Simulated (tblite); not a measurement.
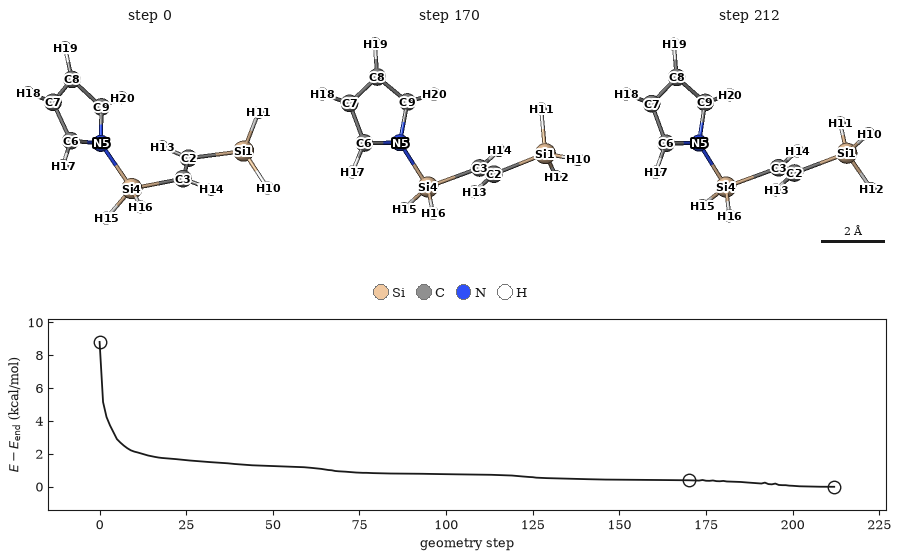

Frames of a relaxation of C$_{6}$H$_{11}$NSi$_{2}$, marked on the history of the run. Style: ball-and-stick. Shown at a tilt.

All numbers below come from GFN2-xTB geometry optimisation, gas phase (tblite). 

Describe the path.

Answer. After 212 geometry steps the energy has fallen by 8.82 kcal/mol. The largest move after the best rigid fit is that of H11, 1.91 Å. Largest moves by element: H 1.91 Å, C 0.53 Å, Si 0.30 Å, N 0.10 Å. Among the contacts that change: C3–Si4 1.824 → 1.880 Å, N5–C9 1.331 → 1.370 Å, C7–C8 1.379 → 1.416 Å, C8–C9 1.397 → 1.361 Å. Bond angles that change, for instance: C8–C9–H20 121.5° → 130.3°, C3–Si4–N5 115.1° → 106.4°, Si1–C2–C3 117.0° → 125.5°. Among other motions, torsion angles change about C3–Si4 by about 70°, Si1–C2 by about 30°. From step 0 to 170: H13 moves most (1.51 Å), energy −8.42 kcal/mol. From step 170 to 212: H12 moves most (0.93 Å), energy −0.40 kcal/mol.

| step | E − E(0), kcal/mol |
| --- | --- |
| 0 | 0.00 |
| 1 | -3.66 |
| 2 | -4.57 |
| 3 | -5.08 |
| 4 | -5.50 |
| 5 | -5.92 |
| 6 | -6.13 |
| 7 | -6.31 |
| 8 | -6.47 |
| 9 | -6.60 |
| 10 | -6.68 |
| 21 | -7.11 |
| 31 | -7.30 |
| 42 | -7.48 |
| 53 | -7.58 |
| 63 | -7.71 |
| 74 | -7.95 |
| 84 | -8.01 |
| 95 | -8.04 |
| 106 | -8.07 |
| 116 | -8.11 |
| 127 | -8.27 |
| 138 | -8.34 |
| 148 | -8.38 |
| 159 | -8.40 |
| 169 | -8.42 |
| 180 | -8.46 |
| 191 | -8.62 |
| 201 | -8.77 |
| 212 | -8.82 |

The GFN2-xTB geometry optimisation behind this (20 atoms in its input) needed 2.9 s (wall time) on one thread of Intel Xeon at 2.7 GHz, with a peak memory of 0.18 GiB. The host was shared with other jobs, which can slow a run.
